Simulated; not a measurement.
**MgSiS3 (model cell, started as cubic perovskite with Si in the octahedra): phonon inputs changed**

Wanted: the effect of changed and faulty phonon settings on MgSiS3 (model cell, started as cubic perovskite with Si in the octahedra).

Method: DFT LDA, scalar-relativistic, plane waves, PAW; PAW set soft_1.

The structure was built from a prototype and need not be the compound's stable phase.

## (1) The starting structure

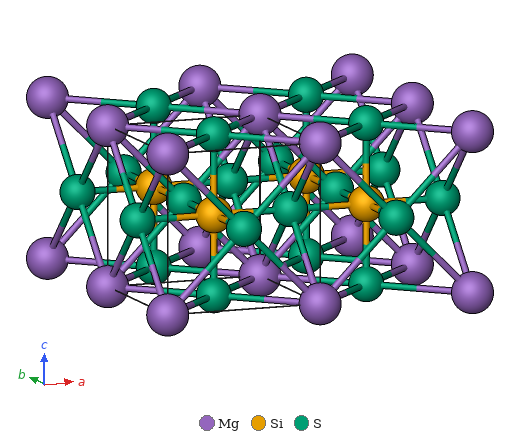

The cell as given, slightly off an axis (magnesium purple, silicon orange, sulfur teal). 2×2×1 cells are drawn. Some periodic images of atoms are drawn too.

## (2) Modes at Γ

The cell comes from relaxations at this level that are not shown. The zone centre comes first: it holds the modes that light can see, as far as symmetry allows. No field response is asked, since the mesh shows no gap.

input.yaml

```yaml
crystal:
  lattice:
    - [4.4685187904, 0.0, 0.0]
    - [0.0, 4.4685187904, 0.0]
    - [0.0, 0.0, 4.4685187904]
  atoms:
    - { symbol: Mg, position: [0.0, 0.0, 0.0] }
    - { symbol: Si, position: [0.5, 0.5, 0.5] }
    - { symbol: S, position: [0.5, 0.5, 0.0] }
    - { symbol: S, position: [0.5, 0.0, 0.5] }
    - { symbol: S, position: [0.0, 0.5, 0.5] }
kpoints:
  mp_grid: { grid: [8, 8, 8] }
hamiltonian:
  xc: lda
  pseudopotentials: { kind: paw, paw: { folder: soft_1 }, xc_functional: pbe }
scf:
  occupations: { method: methfessel_paxton, width: 0.2 }
output:
  eigenvalues: true
phonons:
  method: dfpt
```

On the command line:

```
dft run input.yaml --threads 4 --pin off --max-ram 16384MiB --backend cpu --events-out ev --progress --plain --runs-dir out
```

Numbers of over 12 decimals in the logs are rounded to 6 here.

What it wrote:

```text
zone centre: on kpoints.mp_grid the ground state, and the responses unless they are solved on pairs of k-points, stand on 125 of the mesh's 512 k-points, reduced under 8 symmetry operations, with k and −k counted as one. Each operation leaves every solved displacement unchanged or reverses it
Engine: dft, aarch64-unknown-linux-gnu
Pseudopotentials: kind: paw
Pseudopotential: Mg, paw, valence charge 10, recommended cutoff 420 eV (normal), soft_1/Mg.paw
Pseudopotential: Si, paw, valence charge 4, recommended cutoff 420 eV (normal), soft_1/Si.paw
Pseudopotential: S, paw, valence charge 6, recommended cutoff 420 eV (normal), soft_1/S.paw
Functional definition: SPW92
  exchange = slater_x
  correlation = pw_c
Crystal: 5 atoms, lattice volume = 89.226 Å³
Basis set: ecut = 420 eV, 1743 PW (Γ), exchange–correlation on 60×60×60 points (8 copies of the dense FFT grid, shifted against one another)
Bands: 21, of which v1, the nominal top of the filled ones, is band 16 counted from 1 (15 counted from 0)
Symmetry: 48 space group operations
k-points: 125 of 512 (irreducible under 8 space group operations)
Non-local potential: Mg, projectors of the file, l = 0: 3, l = 1: 2, l = 2: 1
Non-local potential: Si, projectors of the file, l = 0: 2, l = 1: 2, l = 2: 1
Non-local potential: S, projectors of the file, l = 0: 2, l = 1: 2, l = 2: 1
PAW form: soft (Blöchl's): semilocal exchange-correlation on the pseudo side does not see the compensation charge
PAW frozen core: Mg, regenerated for the run's functional, and the local potential with it (the file was generated under x = pbe(κ = 0.804, μ = 0.219515), c = pbe(β = 0.066725))
PAW frozen core: Si, regenerated for the run's functional, and the local potential with it (the file was generated under x = pbe(κ = 0.804, μ = 0.219515), c = pbe(β = 0.066725))
PAW frozen core: S, regenerated for the run's functional, and the local potential with it (the file was generated under x = pbe(κ = 0.804, μ = 0.219515), c = pbe(β = 0.066725))
PAW one-centre angular grid: Mg, 110 points (default); XC on 64 Gauss nodes
PAW one-centre angular grid: Si, 110 points (default); XC on 64 Gauss nodes
PAW one-centre angular grid: S, 110 points (default); XC on 64 Gauss nodes
Initial density: superposition of atomic densities (chi_scale 0.1, normalization cell, long waves kept (reshape's long-wave potential 0.01 eV rms))
Initial wavefunctions: pseudopotential atomic-orbital guess
Functional: x = slater, c = lda
SCF iter   1: F=—  HF=-5120.434134 eV  |F-HF|=—  |Δ(HF+E_count)|=         —  Δρ=3.31e-2  dr2=7.39e-1  ethr=3.10e-3  ⟨swp⟩=6.6  Hψ=15345  notcnv=0
preconditioner: auto → Kerker (q_TF=auto, 2.300 Å⁻¹)  [metal: Δε(μ)=0.020 eV  Ē_g=9.517 eV  σ=0.200 eV  W_gap=0.08  n_scr=18 (ndim 8)  ℏωp=19.3 eV  f_vac=0.000  D(μ)=2.31/eV (n_scr^D=18)]
SCF iter   2: F=—  HF=-5120.286498 eV  |F-HF|=—  |Δ(HF+E_count)|=   1.48e-1  S|Δr|=    0.00e0  Δρ=1.77e-2  dr2=2.01e-1  ethr=2.31e-3  ⟨swp⟩=2.0  Hψ=3930  notcnv=0  defer=33
SCF iter   3: F=—  HF=-5120.260005 eV  |F-HF|=—  |Δ(HF+E_count)|=   2.65e-2  S|Δr|=    0.00e0  Δρ=2.88e-3  dr2=7.73e-3  ethr=6.27e-4  ⟨swp⟩=3.0  Hψ=4823  notcnv=0  defer=33
SCF iter   4: F=—  HF=-5120.260118 eV  |F-HF|=—  |Δ(HF+E_count)|=   1.13e-4  S|Δr|=    0.00e0  Δρ=6.90e-4  dr2=9.79e-4  ethr=2.42e-5  ⟨swp⟩=2.5  Hψ=3835  notcnv=0  defer=33
SCF iter   5: F=—  HF=-5120.259904 eV  |F-HF|=—  |Δ(HF+E_count)|=   2.14e-4  S|Δr|=    0.00e0  Δρ=2.26e-4  dr2=4.58e-5  ethr=3.06e-6  ⟨swp⟩=2.4  Hψ=4014  notcnv=0  defer=33
SCF iter   6: F=—  HF=-5120.259882 eV  |F-HF|=—  |Δ(HF+E_count)|=   2.22e-5  S|Δr|=    0.00e0  Δρ=6.72e-5  dr2=4.42e-6  ethr=1.43e-7  ⟨swp⟩=2.1  Hψ=4392  notcnv=0  defer=33
SCF iter   7: F=—  HF=-5120.259881 eV  |F-HF|=—  |Δ(HF+E_count)|=   1.31e-6  S|Δr|=    0.00e0  Δρ=1.36e-5  dr2=2.52e-7  ethr=1.38e-8  ⟨swp⟩=2.3  Hψ=4403  notcnv=0  defer=33
SCF iter   8: F=—  HF=-5120.259879 eV  |F-HF|=—  |Δ(HF+E_count)|=   1.31e-6  S|Δr|=    0.00e0  Δρ=1.91e-6  dr2=4.01e-9  ethr=7.87e-10  ⟨swp⟩=2.3  Hψ=4601  notcnv=0  defer=48
SCF iter   9: F=—  HF=-5120.259879 eV  |F-HF|=—  |Δ(HF+E_count)|=  2.25e-10  S|Δr|=    0.00e0  Δρ=4.14e-7  dr2=2.02e-10  ethr=1.25e-11  ⟨swp⟩=2.7  Hψ=4504  notcnv=0  defer=48
SCF iter  10: F=-5120.259879 eV  HF=-5120.259879 eV  |F-HF|=9.09e-13  |Δ(HF+E_count)|=  3.64e-12  S|Δr|=    0.00e0  Δρ=9.15e-8  dr2=8.87e-12  ethr=1.00e-12  ⟨swp⟩=9.2  Hψ=15228  notcnv=0
SCF 1 converged in 10 iterations: F = -5120.259879 eV  dr2 = 8.87e-12
  greatest PAW one-centre occupation: 1.000 electrons in one spin orbital (limit 2), on the Mg atom at site 0 (counted from 0), in its partial waves of l = 0
DFPT response loops at Γ: preconditioner auto → Kerker (q_TF=auto, 2.300 Å⁻¹) (partly filled bands, converged f_vac=0.000); β = 1.00, the filter's whole step (`scf.mixing.beta` (0.50) is not read by the response loops under this deck's `scf.mixing.preconditioner`; to damp them name `kerker` or `kerker_dos`, under which they read `scf.mixing.beta`, and type it under 1.00, their step now; both keys bind the ground state too); Broyden in place of MSR1
SCF converged after 10 iterations
Stability not checked: this state was not tested for a lower state beside it, because cold or Methfessel-Paxton smearing, or corrected tetrahedra, fill the levels in a way that the test cannot read (fill_not_monotonic; see scf.lower_state_search)
Free energy (F): -5120.259879 eV
Harris-Foulkes:  -5120.259879 eV  (|F-HF|=9.09e-13)
Internal energy: -5120.262792 eV  (E = F + TS)
E sigma→0 (E₀):  -5120.260607 eV
Entropy (-TS):   0.002912 eV (0.582 meV/atom)
Fermi energy:    7.276201 eV
--- Per-component energies (eV) ---
  E_band       = -327.546740
  E_kinetic    = 437.156316
  E_local      = -2018.316507  (includes V_loc(G=0)·N_el)
  E_nonlocal   = 325.344380
  E_hartree    = 671.864803
  E_xc         = -349.665908
  E_vxc        = -334.636892  (∫ρ·V_xc dr)
  E_paw        = -2497.066767  (= ΣΔE_a)
  E_vpaw       = -80.823546  (= ΣTr[D̂ρ^β])
  E_aug_tail   = -0.000111  (compensation charges beyond the density's cutoff)
  E_ewald      = -1690.273399
  E_core_change = 0.694403  (= ΣΔE_core)
  E_smearing   = 0.002912  (= −TS)
  E_closure    = -0.000000  (closes the sum)
  Σ components = -5120.259879   (vs F -5120.259879, Δ=0.00e0)
--- Band table (eV; the first three rows and the last of 125) ---
  k-point 0: bands = [... 12 lower, 6.0030, 6.0030, 6.1034, 6.1034, 6.1034, 8.4819, 11.3011, 11.3011, ... 1 higher]
  k-point 1: bands = [... 12 lower, 5.7496, 5.7496, 5.8485, 6.0814, 6.0814, 9.0371, 11.3721, 11.7657, ... 1 higher]
  k-point 2: bands = [... 12 lower, 5.1452, 5.4216, 5.5164, 6.1221, 6.1221, 10.0278, 11.5644, 11.8511, ... 1 higher]
  k-point 124: bands = [... 12 lower, 5.2964, 6.6452, 7.8567, 7.8567, 7.8567, 9.8438, 9.8438, 9.8438, ... 1 higher]
--- Phonons (Γ-DFPT): 4 representative perturbations + reference, on 125 of 512 k-points (Σ response iterations 12) ---
  k mesh reduced under 8 symmetry operations, with k and −k counted as one. Each operation leaves every solved displacement unchanged or reverses it
  ASR residual: 3.779e-5 → 0.000e0 eV/Å²; symmetrization residual: 6.753e-6 eV/Å²
  ASR residual per site (eV/Å²): 3.78e-5 7.37e-6 1.41e-5 1.41e-5 1.41e-5
  Γ frequencies (cm⁻¹): -229.69 -229.69 -229.69 -179.10 -179.10 -179.10 -19.60 -19.60 -19.60 0.00 0.00 0.00 409.31 409.31 409.31
  non-analytic LO–TO correction: not included (Born effective charges unavailable; polar crystals: no LO–TO splitting at Γ)
```

The job ended after 23 s (4 threads of Arm Neoverse V1, shared host; peak memory 0.86 GiB).

Reading the cycles: dr2 is the Hartree energy of the density residual (eV), the measure of convergence; HF is the Harris–Foulkes estimate of the energy, which meets the free energy F at convergence.

Numbers from this step:

```
volume per atom                                         : 17.85 Å³
gap on the k-mesh                                       : 0 eV
sum-rule residual before enforcement                    : 3.78e-5 eV/Å²
point group                                             : m-3m
highest optical mode at the zone centre (no LO-TO term) : 409.3 cm⁻¹
lowest optical zone-centre mode                         : -229.7 cm⁻¹
```

Patterns of degenerate modes are one choice out of their space. Modes at Γ, with each element's share of the kinetic energy (negative means imaginary):

| mode | frequency (cm⁻¹) | symmetry | Mg % | Si % | S % |
| --- | --- | --- | --- | --- | --- |
| 1 | -229.7 | T2u | 0 | 0 | 100 |
| 2 | -229.7 | T2u | 0 | 0 | 100 |
| 3 | -229.7 | T2u | 0 | 0 | 100 |
| 4 | -179.1 | T1u | 57 | 6 | 37 |
| 5 | -179.1 | T1u | 57 | 6 | 37 |
| 6 | -179.1 | T1u | 57 | 6 | 37 |
| 7 | -19.6 | T1u | 27 | 52 | 21 |
| 8 | -19.6 | T1u | 27 | 52 | 21 |
| 9 | -19.6 | T1u | 27 | 52 | 21 |
| 10 | 0.0 | acoustic | 16 | 19 | 65 |
| 11 | 0.0 | acoustic | 16 | 19 | 65 |
| 12 | 0.0 | acoustic | 16 | 19 | 65 |
| 13 | 409.3 | T1u | 0 | 23 | 77 |
| 14 | 409.3 | T1u | 0 | 23 | 77 |
| 15 | 409.3 | T1u | 0 | 23 | 77 |

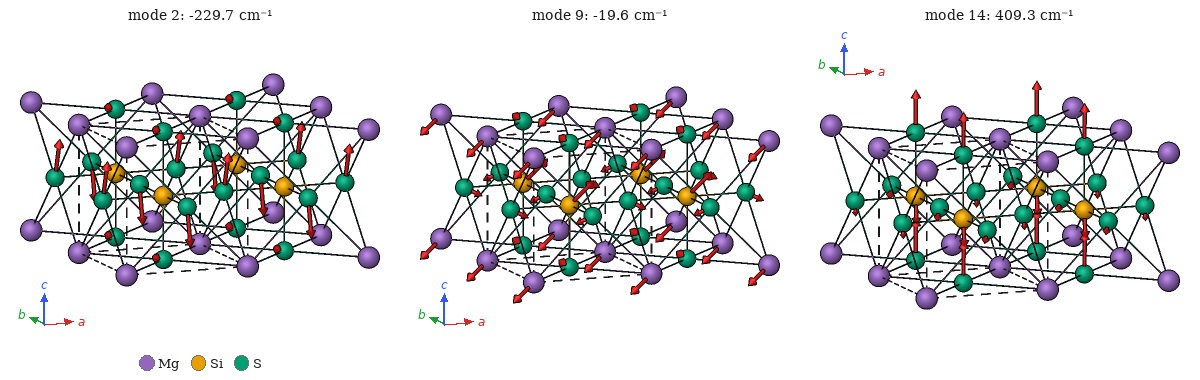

Displacement patterns of modes 2, 9 and 14 at Γ; arrows are exaggerated. 2×2×1 cells are drawn. Some periodic images of atoms are drawn too.

Before it was imposed, the acoustic sum rule was missed by 3.8e-5 eV/Å². Small misses are needed for a sound result but don't prove that mesh and cutoff are converged. The lowest optical mode is imaginary, 229.7i cm⁻¹, so the energy falls along it.

## (3) Response at finite wavevector

Stability and thermal properties need the whole zone. Linear response on a 4×4×4 q mesh gives force constants as far as a supercell of that size would.

Changes to input.yaml since step 2:

```diff
@@ -22 +22,8 @@
   method: dfpt
+  qmesh: [4, 4, 4]
+  temperatures: { t_max: 1000, t_step: 50 }
+  qpath:
+    path:
+      - [[0.0, 0.0, 0.0], [0.0, 0.5, 0.0], [0.5, 0.5, 0.0], [0.0, 0.0, 0.0], [0.5, 0.5, 0.5], [0.0, 0.5, 0.0]]
+      - [[0.5, 0.5, 0.5], [0.5, 0.5, 0.0]]
+    npoints: 10
```

What it wrote:

```text
[...]
Crystal: 5 atoms, lattice volume = 89.226 Å³
Basis set: ecut = 420 eV, 1743 PW (Γ), exchange–correlation on 60×60×60 points (8 copies of the dense FFT grid, shifted against one another)
Bands: 21, of which v1, the nominal top of the filled ones, is band 16 counted from 1 (15 counted from 0)
Symmetry: 48 space group operations
k-points: 35 of 512
[...]
SCF iter   1: F=—  HF=-5120.434216 eV  |F-HF|=—  |Δ(HF+E_count)|=         —  Δρ=3.31e-2  dr2=7.39e-1  ethr=3.10e-3  ⟨swp⟩=6.6  Hψ=4283  notcnv=0
[...]
SCF iter  10: F=-5120.259879 eV  HF=-5120.259879 eV  |F-HF|=0.00e0  |Δ(HF+E_count)|=  1.82e-12  S|Δr|=    0.00e0  Δρ=9.18e-8  dr2=8.74e-12  ethr=1.00e-12  ⟨swp⟩=8.7  Hψ=4236  notcnv=0
SCF 1 converged in 10 iterations: F = -5120.259879 eV  dr2 = 8.74e-12
[...]
iter 1 solved again at ethr=9.37e-7 eV; its pass at ethr=3.10e-3 eV (dr2=3.00e-4 eV) is discarded
SCF iter   1: F=—  HF=-5120.259877 eV  |F-HF|=—  |Δ(HF+E_count)|=         —  Δρ=3.27e-6  dr2=1.16e-8  ethr=9.37e-7  ⟨swp⟩=3.5  Hψ=6173  notcnv=0
eigensolver tolerance schedule: the retry pair's looser diagonalisation over-reported the residual by 25916.32 of it (diagonalisation noise at an unbounded share of the residual, at the tolerance the schedule requests for it); recorded, not acted on — ethr = c·dr2/N_el stays at c = 1.0e-1
[...]
SCF iter   2: F=—  HF=-5120.259879 eV  |F-HF|=—  |Δ(HF+E_count)|=   2.49e-6  S|Δr|=    0.00e0  Δρ=2.16e-6  dr2=5.27e-9  ethr=3.62e-11  ⟨swp⟩=4.7  Hψ=2199  notcnv=0
[...]
SCF iter   8: F=-5120.259879 eV  HF=-5120.259879 eV  |F-HF|=7.28e-12  |Δ(HF+E_count)|=  5.46e-12  S|Δr|=    0.00e0  Δρ=9.60e-8  dr2=9.86e-12  ethr=1.00e-12  ⟨swp⟩=1.0  Hψ=1612  notcnv=0
SCF 2 converged in 8 iterations: F = -5120.259879 eV  dr2 = 9.86e-12
phonons: the bands overlap, so this run is a metal and interpolates without the dipole-dipole term. If the crystal is really an insulator or semiconductor, its LO-TO splitting is missing
NSCF: frozen V_eff on 35 k-points
[...]
DFPT response loops at q = (0, 0, 0) (fractional): preconditioner auto → Kerker (q_TF=auto, 2.300 Å⁻¹) (partly filled bands, converged f_vac=0.000); β = 1.00, the filter's whole step (`scf.mixing.beta` (0.50) is not read by the response loops under this deck's `scf.mixing.preconditioner`; to damp them name `kerker` or `kerker_dos`, under which they read `scf.mixing.beta`, and type it under 1.00, their step now; both keys bind the ground state too); Broyden in place of MSR1
[...]
SCF converged after 10 iterations
[...]
Free energy (F): -5120.259879 eV
[...]
Internal energy: -5120.262792 eV  (E = F + TS)
E sigma→0 (E₀):  -5120.260607 eV
Entropy (-TS):   0.002912 eV (0.582 meV/atom)
Fermi energy:    7.276201 eV
[...]
--- Band table (eV; the first three rows and the last of 35) ---
  k-point 0: bands = [... 12 lower, 6.0030, 6.0030, 6.1034, 6.1034, 6.1034, 8.4819, 11.3011, 11.3011, ... 1 higher]
  k-point 1: bands = [... 12 lower, 5.7496, 5.7496, 5.8485, 6.0814, 6.0814, 9.0371, 11.3721, 11.7657, ... 1 higher]
  k-point 2: bands = [... 12 lower, 5.1452, 5.4216, 5.5164, 6.1221, 6.1221, 10.0278, 11.5644, 11.8511, ... 1 higher]
  k-point 34: bands = [... 12 lower, 5.2964, 6.6452, 7.8567, 7.8567, 7.8567, 9.8438, 9.8438, 9.8438, ... 1 higher]
--- Phonons (Γ-DFPT): 4 representative perturbations + reference (Σ response iterations 12) ---
  ASR residual: 4.317e-5 → 0.000e0 eV/Å²; symmetrization residual: 7.060e-6 eV/Å²
  ASR residual per site (eV/Å²): 4.32e-5 1.12e-5 1.25e-5 1.25e-5 1.25e-5
[...]
--- Phonons (arbitrary-q DFPT): 10 irreducible q on the 4×4×4 mesh ---
  q = [0.0000, 0.0000, 0.0000] (star 1, of the zone-centre solve; hermiticity 1.02e-6, symmetrization 4.99e-13): -229.69 -229.69 -229.69 -179.10 -179.10 -179.10 -19.60 -19.60 -19.60 0.00 0.00 0.00 409.31 409.31 409.31
  q = [0.0000, 0.0000, 0.2500] (star 6, 9 solved perturbations in 1560 linear systems a pass and spin channel, the states on 200 of 512 k-point pairs; hermiticity 8.04e-7, symmetrization 3.07e-13): -239.07 -176.43 -176.43 -167.86 -161.91 -161.91 -18.29 -14.13 -14.13 68.96 68.96 202.44 393.15 406.12 406.12
[...]
q = [0.0000, 0.2500, -0.5000] (star 12, 15 solved perturbations on 200 of 512 k-point pairs; hermiticity 6.49e-7, symmetrization 2.71e-14): -235.78 -202.96 -163.25 -156.38 -119.12 -81.78 -67.44 -54.10 64.60 117.00 233.21 339.56 346.65 401.58 404.80
[...]
sum rule: each row above includes the acoustic sum rule's correction from the zone centre's row sums; it moved no ω² by more than (0.70 cm⁻¹)²
  mesh force constants: q→R imaginary residual 4.51e-19; ASR residual 4.317e-5 → 0.000e0 eV/Å²; symmetrization residual 2.665e-14 eV/Å²
  interpolated dispersion: 62 rows × 15 modes
  density of states and harmonic sums: on the 16×16×16 q-mesh, interpolated from the force constants of a 4×4×4 supercell (no non-analytic term)
  largest difference from the sums on the solved wave vectors: F 6.78e-2 eV, S 8.79e-5 and C_V 2.02e-5 eV/K
  zero-point energy: 0.122477 eV/cell   skipped modes (ω ≤ 0): 1211, of them read as no rigid motion or as one in doubt: 1208 (7.250e0 modes/cell left out, lowest -264.10 cm⁻¹)   left out of the sums: 4.83e-1 of the cell's modes: C_V's classical limit lies that fraction below 3 k_B per atom; for a crystal, a wire or a layer, F and S can be off by more, and a phonons.interpolated_qmesh denser along its periods is the remedy for the sampling
```

Elapsed: 9.3 min, on 4 threads; peak memory 2.1 GiB.

Numbers from this step:

```yaml
sum_rule_residual_before_enforcement: 4.32e-5 eV/Å²
lowest_frequency_on_the_path: -264.1 cm⁻¹
highest_frequency_on_the_path_or_at_a_solved_wavevector: 431.7 cm⁻¹
lowest_mode_on_the_q_mesh_acoustic_modes_at_gamma_apart: -264.1 cm⁻¹
```

Frequencies (cm⁻¹) solved at each irreducible wavevector; negative means imaginary. Frequencies by wavevector, by row:

| q in reciprocal lattice units | star | mode 1 | mode 2 | mode 3 | mode 4 | mode 13 | mode 14 | mode 15 |
| --- | --- | --- | --- | --- | --- | --- | --- | --- |
| 0 0 0 | 1 | -229.7 | -229.7 | -229.7 | -179.1 | 409.3 | 409.3 | 409.3 |
| 0 0 0.25 | 6 | -239.1 | -176.4 | -176.4 | -167.9 | 393.1 | 406.1 | 406.1 |
| 0 0 -0.5 | 3 | -264.1 | -171.7 | -171.7 | -151.3 | 365.3 | 405.7 | 405.7 |
| 0 0.25 0.25 | 12 | -211.5 | -190.4 | -168.4 | -161.6 | 372.5 | 402.5 | 409.6 |
| 0 0.25 -0.5 | 12 | -235.8 | -203 | -163.2 | -156.4 | 346.6 | 401.6 | 404.8 |
| 0 -0.5 -0.5 | 3 | -231.3 | -201.5 | -201.5 | -114.6 | 348.7 | 395.8 | 397.9 |
| 0.25 0.25 0.25 | 8 | -204.1 | -196.1 | -196.1 | -154.9 | 367.9 | 367.9 | 422.6 |
| 0.25 0.25 -0.5 | 12 | -227.2 | -221.9 | -188.7 | -162.4 | 351.4 | 368.6 | 427.6 |
| 0.25 -0.5 -0.5 | 6 | -233.9 | -221.1 | -221.1 | -154.2 | 360.1 | 360.1 | 427.4 |
| -0.5 -0.5 -0.5 | 1 | -237.6 | -237.6 | -237.6 | -159.5 | 369.5 | 369.5 | 426.6 |

Symmetry leaves 10 wavevectors to solve. The lowest mode among them, the acoustic zeros apart, lies at q = (0, 0, -0.5) and is imaginary, 264.1i cm⁻¹, so the energy falls along it.

## (4) Test: Anderson mixing at beta 1.5

The change under test: Anderson mixing at beta 1.5. Strong mixing can keep the SCF from settling. Against the base run the input also has no q mesh and a cap on SCF iterations.

This step: DFT LDA, scalar-relativistic, plane waves, PAW.

input.yaml, the sections that differ from step 3:

```yaml
scf:
  occupations: { method: methfessel_paxton, width: 0.2 }
  max_iter: 90
  mixing: { algorithm: anderson, beta: 1.5, ndim: 1, preconditioner: none }
phonons:
  method: dfpt
# crystal, kpoints, hamiltonian, output: as in step 3
```

What it wrote:

```text
Error: invalid value for `scf.mixing.beta`: must be finite and in (0, 1]; got 1.5
```

Wall time 0.03 s (4 threads); peak memory 0.032 GiB.

The input was rejected at the start.

The program's message: “Error: invalid value for `scf.mixing.beta`: must be finite and in (0, 1]; got 1.5”

The fault put into the input: mixing far too strong.

[end of part 1 of 2]

[Logs are printed without paths, hosts, clocks, repeated set-up lines and the standing remarks that a program may print on its own settings, such as how far it seeks lower states.]

[Hosts, paths, dates, database ids (printed as entryN), source tags and the programs' standing remarks are cut or masked in the printed files.]
